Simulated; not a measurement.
BH8NSi

Input file:

```
crystal:
  periodic: [false, false, false]
  atoms:
    - {symbol: B, position_ang: [-0.749915, -0.329656, -0.229511]}
    - {symbol: N, position_ang: [-0.996676, 1.141599, -0.720085]}
    - {symbol: H, position_ang: [-0.617461, -1.132653, -1.112582]}
    - {symbol: H, position_ang: [-1.384957, -0.648441, 0.739075]}
    - {symbol: H, position_ang: [0.148166, 0.703617, -0.134234]}
    - {symbol: Si, position_ang: [1.241995, -0.549513, 0.667091]}
    - {symbol: H, position_ang: [-1.637249, 1.712070, -0.195946]}
    - {symbol: H, position_ang: [-1.023413, 1.308473, -1.711225]}
    - {symbol: H, position_ang: [2.439653, -0.369914, -0.203438]}
    - {symbol: H, position_ang: [1.505944, 0.161650, 1.950821]}
    - {symbol: H, position_ang: [1.073914, -1.997233, 0.950134]}
basis:
  gaussian: {orbitals: def2-TZVPP}
hamiltonian: {xc: pbe0, dispersion: d4}
output: {orbitals: {seedname: orbitals}}
```

Run with:

```sh
dft run in.yaml --threads 2 --pin off --events-out ev --progress --plain --max-ram 4352MiB
```

A transition-state structure; geometry: PBE0-D4/def2-TZVP.

Theory: RKS PBE0-D4/def2-TZVPP.

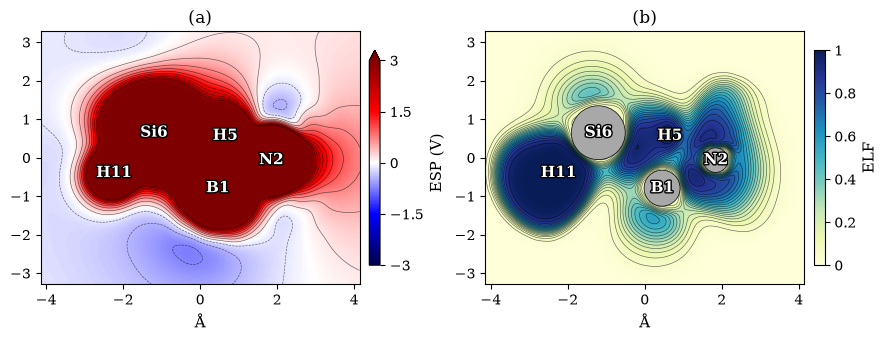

Figure 1. (a) molecular electrostatic potential; (b) electron localisation function on the plane of atoms H5, B1 and Si6. Grey discs cover the atomic cores in the ELF map.

Read the bonding off the picture.

Answer. Atoms in the plane: B, N, H and Si. B–N (1.57 Å): the ELF peaks at about 0.90 between the atoms; a shared but strongly polarised pair. Si–B (2.20 Å): the ELF peaks at about 0.90 between the atoms (localised, covalent bonding). Si–H (1.48 Å): the ELF climbs to about 1 towards the hydrogen, as it does in any bond to H. In this plane, outside the dense part of the molecule, the potential is most negative (−0.8 V) near H4, which lies off the plane.

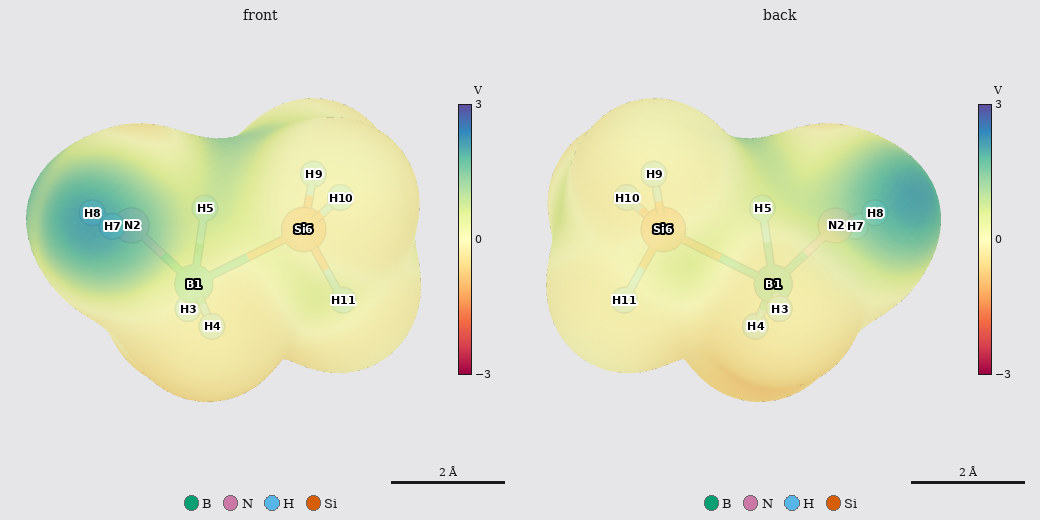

Figure 2. The electrostatic potential painted on the density surface at 0.002 e/bohr³, seen from the front and from behind; red is negative and blue positive.

Which sites attract a positive test charge, and which a negative one?

Answer. A positive charge is drawn to the negative regions and a negative charge to the positive ones. The most negative region (about −0.7 V, or −16 kcal/mol for a unit charge) lies over H4, the most positive (about +2.1 V, or +48 kcal/mol for a unit charge) over H7 and H8.

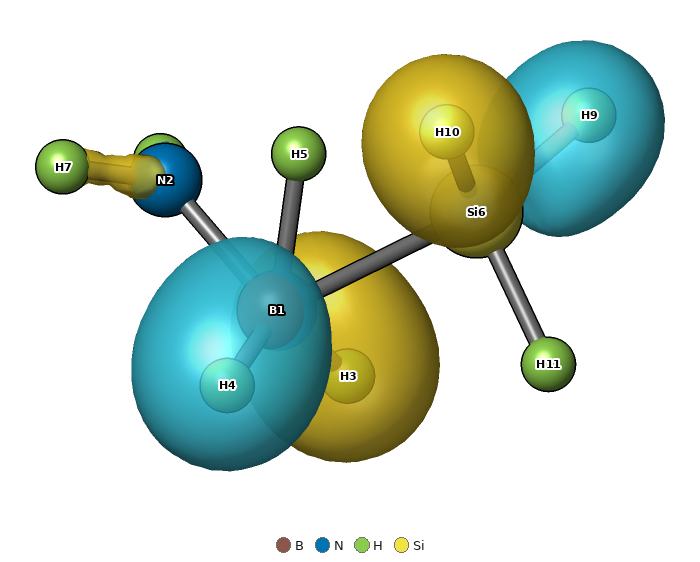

Figure 3. The HOMO−1 at ±0.15 Å⁻³ᐟ² (yellow and cyan are the two phases), seen at a tilt.

Describe this orbital and give its energy.

Answer. Its weight (Hirshfeld) is mainly on B1 (about 25 %), H3 (about 15 %), H4 (about 15 %), Si6 (about 15 %), H10 (about 10 %) and H9 (about 10 %). Its energy is −8.93 eV.

The PBE0-D4/def2-TZVPP run behind this (11 atoms in its input) took 3.7 s of wall time on 2 threads of Arm Neoverse V1. The host was shared, so the time is rough. The program was a development build.
